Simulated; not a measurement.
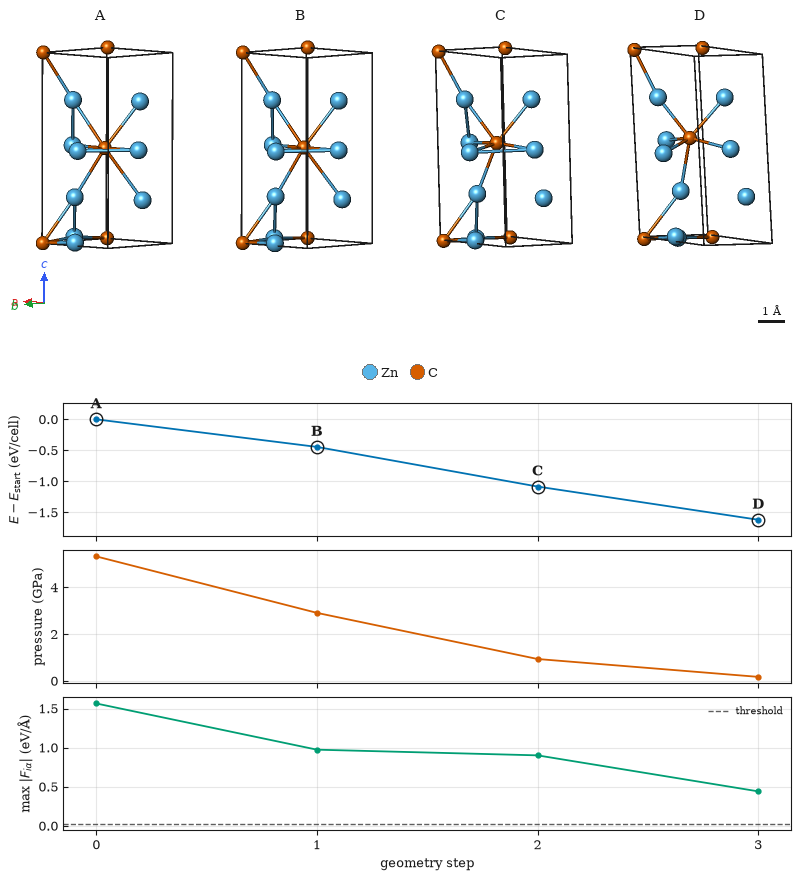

Frames of a relaxation of solid Zn4C (a generated structure, set up in P1) (coarse preliminary run), marked on the history of the run. Style: ball-and-stick. Shown: the cell of the calculation, from a free direction.

The calculation used DFT PBE, scalar-relativistic, plane waves, PAW.

The input:
```yaml
crystal:
  lattice:
    - [2.567055589, -2.56001304, -2.5534020872]
    - [-2.597300625, -2.6209810476, 2.5841250587]
    - [-5.3903035413, 0.0004779354, -5.3634744732]
  atoms:
    - { symbol: Zn, position: [0.7915800661, 0.7366032608, 0.7500950108] }
    - { symbol: Zn, position: [0.1979659118, 0.2595657548, 0.2279119017] }
    - { symbol: Zn, position: [0.5170106461, 0.9823039866, 1.015959168] }
    - { symbol: Zn, position: [0.0088204286, 0.519200062, 0.5016674053] }
    - { symbol: Zn, position: [0.9863451849, 0.51241736, 1.02174117] }
    - { symbol: Zn, position: [0.484167101, -0.0207111841, 0.497112527] }
    - { symbol: Zn, position: [0.2621444438, 0.2371847533, 0.7434948681] }
    - { symbol: Zn, position: [0.7718309129, 0.7253871596, 0.240353852] }
    - { symbol: C, position: [-0.0109311013, -0.00143028, 0.0009826625] }
    - { symbol: C, position: [0.4910664061, 0.549479127, 0.5006814346] }
basis:
  ecutwfc: 420
kpoints:
  mp_grid: { grid: [6, 6, 4] }
hamiltonian:
  xc: pbe
scf:
  occupations: { method: gaussian, width: 0.2 }
  lower_state_search: "off"
output:
  forces: true
  stress: true
  eigenvalues: true
relax:
  adjacent_minimum: "off"
  f_tol: 0.025
  max_steps: 60
  cell: { stress_tol: 0.25 }
```

Command:
```bash
dft run input.yaml --threads 1 --pin off --max-ram 2560MiB --backend cpu --events-out ev --progress --plain --runs-dir out
```

Describe the path.

The run was cut off at its time limit before the relaxation converged, so the last structure is only a point on the way. C10 moves most relative to the cell: 0.45 Å along [2 2 1]. By element the largest moves are C 0.45 Å, Zn 0.41 Å. Cell: a 4.434 → 4.360 Å (−1.7 %), b 4.505 → 4.686 Å (+4.0 %), c 7.604 → 7.548 Å (−0.7 %), α 89.8° → 86.6°, β 90.2° → 86.3°, γ 109.2° → 108.7°. Volume +1.2 %. Near-neighbour distances that change, for instance: Zn2–C10 2.566 → 3.252 Å, Zn4–Zn6 2.423 → 2.695 Å, Zn1–C10 2.310 → 2.054 Å, Zn1–Zn4 2.471 → 2.723 Å. Among the angles between lasting bonds that change: Zn4–C10–Zn4 173.3° → 151.8°, C10–Zn4–C10 173.3° → 151.8°, Zn4–C10–Zn8 116.5° → 95.2°. The space group stays P1 (No. 1). The energy falls by 1.617 eV per cell of the calculation in 3 geometry steps. Largest force component: 1.6 eV/Å at the start, 0.44 eV/Å at the end. The pressure goes from 5.33 to 0.18 GPa. From step 0 to 1: Zn5 moves most (0.07 Å), volume +1.0 %, energy −0.444 eV per cell of the calculation. From step 1 to 2: C10 moves most (0.21 Å), volume +0.6 %, energy −0.638 eV per cell of the calculation. From step 2 to 3: Zn and C atoms move most (0.20 Å), volume −0.4 %, energy −0.535 eV per cell of the calculation.

Timing: the PBE cell relaxation behind this (10 atoms in its input) was stopped at its time limit after 7.9 min of wall time on one thread of Arm Neoverse V2, with a peak memory of 0.71 GiB. The host was shared, and the program was a development build.
